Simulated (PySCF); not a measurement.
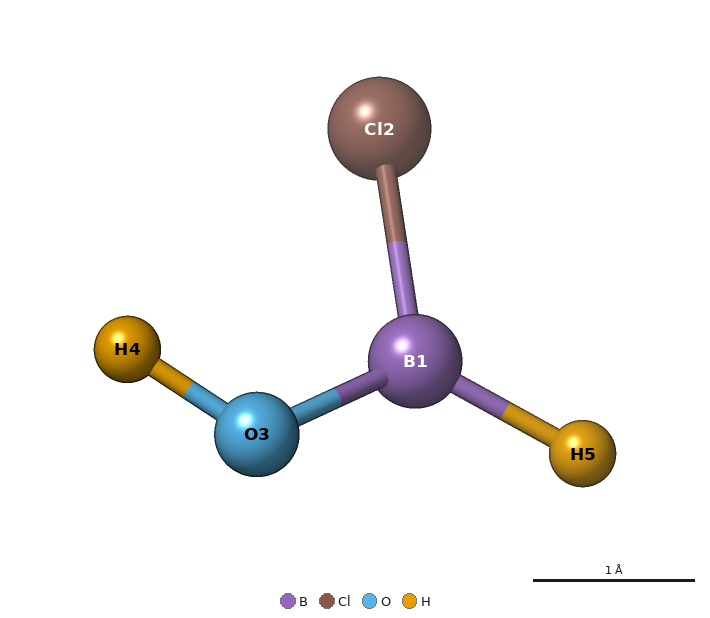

Orthographic view with a scale bar. The geometry was computed by an optimisation with PBE0-D4/def2-TZVP. No frequency run is at hand to confirm it as a minimum.

Give an XYZ file in the frame of the picture: x to the right, y up, z towards the viewer, origin at the mean of the atomic positions.

```xyz
5
BClH2O
B    0.39  -0.10  -0.10
Cl   0.17   1.35  -1.09
O   -0.59  -0.55   0.69
H   -1.40  -0.02   0.65
H    1.43  -0.67  -0.14
```

Cost: the PBE0-D4/def2-TZVP run behind this (5 atoms in its input) needed 53 s of wall time on 4 threads of Arm Neoverse V1. The host was shared, so the time is rough.
